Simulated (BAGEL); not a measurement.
# C2H7NSi (SMILES C=NC[SiH3]) at PBE0/cc-pVDZ (density fitting with cc-pvqz-jkfit)

Aim: the energy change on altering one bond length of C2H7NSi at PBE0/cc-pVDZ (density fitting with cc-pvqz-jkfit), from 2 runs. 

The results are computed with BAGEL 1.2.2.

2 further runs of the same task are left out: 2 set aside as unsound or not needed.

### Step 1. Starting point

C2H7NSi has 11 atoms, charge 0, and is taken as a singlet. As SMILES, `C=NC[SiH3]`. The shape is that of a PBE0-D4/def2-TZVP optimisation. This is one conformer, not always the lowest.

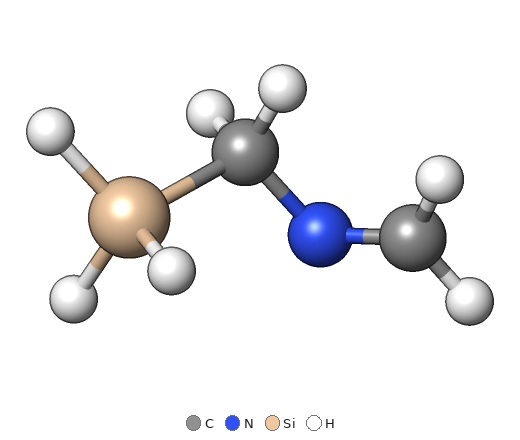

Viewed from a chosen angle; carbon grey, nitrogen blue, silicon light orange, hydrogen white.

### Step 2. The energy at PBE0/cc-pVDZ (density fitting with cc-pvqz-jkfit)

job.json

```json
{ "bagel": [

{
  "title": "molecule",
  "basis": "cc-pvdz.json",
  "df_basis": "cc-pvqz-jkfit",
  "angstrom": true,
  "geometry": [
    { "atom": "C", "xyz": [      -0.639400,       1.869300,       0.363900 ] },
    { "atom": "N", "xyz": [      -0.998600,       0.713100,       0.018000 ] },
    { "atom": "C", "xyz": [      -0.299000,      -0.417000,       0.562600 ] },
    { "atom": "Si", "xyz": [       0.706300,      -1.257400,      -0.802700 ] },
    { "atom": "H", "xyz": [      -1.145900,       2.733500,      -0.063200 ] },
    { "atom": "H", "xyz": [       0.166900,       2.059000,       1.086600 ] },
    { "atom": "H", "xyz": [      -1.029900,      -1.151400,       0.917900 ] },
    { "atom": "H", "xyz": [       0.365200,      -0.161700,       1.404500 ] },
    { "atom": "H", "xyz": [       1.729600,      -0.311300,      -1.319900 ] },
    { "atom": "H", "xyz": [      -0.179800,      -1.683000,      -1.914500 ] },
    { "atom": "H", "xyz": [       1.389900,      -2.450100,      -0.232400 ] }
  ]
},

{
  "title": "ks",
  "xc_func": "pbe0"
},

{
  "title": "print",
  "file": "orbitals.molden",
  "orbitals": true
}

]}
```

The basis set cc-pVDZ is read from a file made from the Basis Set Exchange's data (not shown).

On the command line:

```bash
$ BAGEL_NUM_THREADS=1 BAGEL job.json > job.out
```

Standard output:

```text
* using 1 threads per process

  ===============================================================
  ===============================================================

  *** Geometry ***

  { "atom" : "C", "xyz" : [     -1.208291,      3.532465,      0.687671 ] },
  { "atom" : "N", "xyz" : [     -1.887081,      1.347564,      0.034015 ] },
  { "atom" : "C", "xyz" : [     -0.565028,     -0.788016,      1.063160 ] },
  { "atom" : "Si", "xyz" : [      1.334714,     -2.376142,     -1.516883 ] },
  { "atom" : "H", "xyz" : [     -2.165437,      5.165566,     -0.119431 ] },
  { "atom" : "H", "xyz" : [      0.315395,      3.890946,      2.053376 ] },
  { "atom" : "H", "xyz" : [     -1.946229,     -2.175831,      1.734580 ] },
  { "atom" : "H", "xyz" : [      0.690128,     -0.305569,      2.654120 ] },
  { "atom" : "H", "xyz" : [      3.268470,     -0.588272,     -2.494250 ] },
  { "atom" : "H", "xyz" : [     -0.339773,     -3.180409,     -3.617881 ] },
  { "atom" : "H", "xyz" : [      2.626530,     -4.630018,     -0.439172 ] },

  Number of auxiliary basis functions:      823

  Since a DF basis is specified, we compute 2- and 3-index integrals:
    o Being stored without compression. Storage requirement is 0.059 GB

  Number of basis functions:       95
  Number of electrons      :       40

    * METHOD: MOLECULE                             1.21

  *** Kohn-Sham DFT ***

    * Removing 20053 points whose weight is below 1.00e-10
    * Grid points: 143913

  === Nuclear Repulsion ===
   156.4613242673

       - DIIS with orbital gradients will be used.

  === KS iteration (pbe0 / cc-pvdz.json) ===
      0       -392.48099727          0.09364993           0.76
      1       -390.42001178          0.13249862           0.73
      2       -381.35775619          0.14490571           0.76
      3       -420.00289964          0.06845222           0.72
      4       -421.38415896          0.04980719           0.74
      5       -424.09302388          0.01938941           0.79
      6       -424.32768813          0.00482813           0.73
      7       -424.33445333          0.00386598           0.72
      8       -424.34299371          0.00062771           0.73
      9       -424.34325243          0.00016268           0.71
     10       -424.34326840          0.00005397           0.72
     11       -424.34326981          0.00003372           0.71
     12       -424.34327047          0.00000414           0.71
     13       -424.34327048          0.00000149           0.76
     14       -424.34327048          0.00000067           0.72
     15       -424.34327048          0.00000013           0.73
     16       -424.34327048          0.00000004           0.71
     17       -424.34327048          0.00000001           0.71
     18       -424.34327048          0.00000001           0.71
    * SCF iteration converged.

    * Permanent dipole moment:
           (   -0.258771,    -0.167228,    -0.439391) a.u.

    * METHOD: KS                                  15.38

    * METHOD: PRINT                                0.02

  ===============================================================
```

Wall time 17 s (1 thread of Intel Xeon Platinum 8259CL at 2.50GHz (Skylake/Cascade Lake), shared host); peak memory 0.63 GiB.

### Step 3. The distorted shape

input.json

```json
{ "bagel": [

{
  "title": "molecule",
  "basis": "cc-pvdz.json",
  "df_basis": "cc-pvqz-jkfit",
  "angstrom": true,
  "geometry": [
    { "atom": "C", "xyz": [      -0.506460,       1.933152,       0.530701 ] },
    { "atom": "N", "xyz": [      -0.865660,       0.776952,       0.184801 ] },
    { "atom": "C", "xyz": [      -0.166060,      -0.353148,       0.729401 ] },
    { "atom": "Si", "xyz": [       0.839240,      -1.193548,      -0.635899 ] },
    { "atom": "H", "xyz": [      -1.012960,       2.797352,       0.103601 ] },
    { "atom": "H", "xyz": [       0.299840,       2.122852,       1.253401 ] },
    { "atom": "H", "xyz": [      -0.896960,      -1.087548,       1.084701 ] },
    { "atom": "H", "xyz": [       0.498140,      -0.097848,       1.571301 ] },
    { "atom": "H", "xyz": [       1.862540,      -0.247448,      -1.153099 ] },
    { "atom": "H", "xyz": [      -0.179800,      -1.683000,      -1.914500 ] },
    { "atom": "H", "xyz": [       1.522840,      -2.386248,      -0.065599 ] }
  ]
},

{ "title": "ks", "xc_func": "pbe0" },

{ "title": "print", "file": "orbitals.molden", "orbitals": true }

]}
```

The basis set cc-pVDZ is read from a file made from the Basis Set Exchange's data (not shown).

On the command line:

```bash
$ BAGEL_NUM_THREADS=1 BAGEL input.json > input.out
```

Standard output:

```text
* using 1 threads per process

  ===============================================================
  ===============================================================

  *** Geometry ***

  { "atom" : "C", "xyz" : [     -0.957071,      3.653128,      1.002880 ] },
  { "atom" : "N", "xyz" : [     -1.635860,      1.468226,      0.349223 ] },
  { "atom" : "C", "xyz" : [     -0.313808,     -0.667353,      1.378368 ] },
  { "atom" : "Si", "xyz" : [      1.585934,     -2.255479,     -1.201675 ] },
  { "atom" : "H", "xyz" : [     -1.914217,      5.286229,      0.195778 ] },
  { "atom" : "H", "xyz" : [      0.566615,      4.011609,      2.368585 ] },
  { "atom" : "H", "xyz" : [     -1.695009,     -2.055168,      2.049788 ] },
  { "atom" : "H", "xyz" : [      0.941348,     -0.184906,      2.969329 ] },
  { "atom" : "H", "xyz" : [      3.519690,     -0.467609,     -2.179041 ] },
  { "atom" : "H", "xyz" : [     -0.339773,     -3.180409,     -3.617881 ] },
  { "atom" : "H", "xyz" : [      2.877751,     -4.509355,     -0.123964 ] },

  Number of auxiliary basis functions:      823

  Since a DF basis is specified, we compute 2- and 3-index integrals:
    o Being stored without compression. Storage requirement is 0.059 GB

  Number of basis functions:       95
  Number of electrons      :       40

    * METHOD: MOLECULE                             1.10

  *** Kohn-Sham DFT ***

    * Removing 19853 points whose weight is below 1.00e-10
    * Grid points: 144113

  === Nuclear Repulsion ===
   155.6259711897

       - DIIS with orbital gradients will be used.

  === KS iteration (pbe0 / cc-pvdz.json) ===
      0       -392.56587969          0.09299892           0.77
      1       -390.45909920          0.13244309           0.73
      2       -381.70759524          0.14378604           0.72
      3       -419.79226043          0.06961412           0.72
      4       -421.35775103          0.05028740           0.72
      5       -424.08641816          0.01906020           0.73
      6       -424.32020049          0.00432138           0.72
      7       -424.32713217          0.00299374           0.73
      8       -424.33232690          0.00046321           0.74
      9       -424.33245453          0.00013939           0.72
     10       -424.33246613          0.00004303           0.77
     11       -424.33246734          0.00001676           0.72
     12       -424.33246749          0.00000573           0.72
     13       -424.33246751          0.00000091           0.72
     14       -424.33246751          0.00000031           0.73
     15       -424.33246751          0.00000022           0.73
     16       -424.33246751          0.00000003           0.72
     17       -424.33246751          0.00000001           0.74
     18       -424.33246751          0.00000001           0.72
     19       -424.33246751          0.00000000           0.72
    * SCF iteration converged.

    * Permanent dipole moment:
           (   -0.319470,    -0.218149,    -0.538872) a.u.

    * METHOD: KS                                  16.13

    * METHOD: PRINT                                0.02

  ===============================================================
```

Wall time 18 s (1 thread of Intel Xeon Platinum 8259CL at 2.50GHz (Skylake/Cascade Lake), shared host); peak memory 0.63 GiB.

### Step 4. Summary of results

At PBE0/cc-pVDZ (density fitting with cc-pvqz-jkfit):

```
                                                           quantity          value
                                          first shape: total energy  -424.34327 Eh
                                         first shape: dipole moment         1.36 D
                                           first shape: HOMO energy       -7.29 eV
                                           first shape: LUMO energy       -0.17 eV
                                         first shape: HOMO–LUMO gap        7.11 eV
                                      distorted shape: total energy  -424.33247 Eh
                                     distorted shape: dipole moment         1.69 D
                                       distorted shape: HOMO energy       -7.32 eV
                                       distorted shape: LUMO energy       -0.21 eV
                                     distorted shape: HOMO–LUMO gap        7.11 eV
energy change with the Si4–H10 bond stretched from 1.484 to 1.707 Å       0.294 eV
```

With the Si4–H10 bond stretched from 1.484 to 1.707 Å the energy rises by 0.29 eV (28.4 kJ/mol). The first shape isn't relaxed at this level, so the change isn't measured from a minimum.
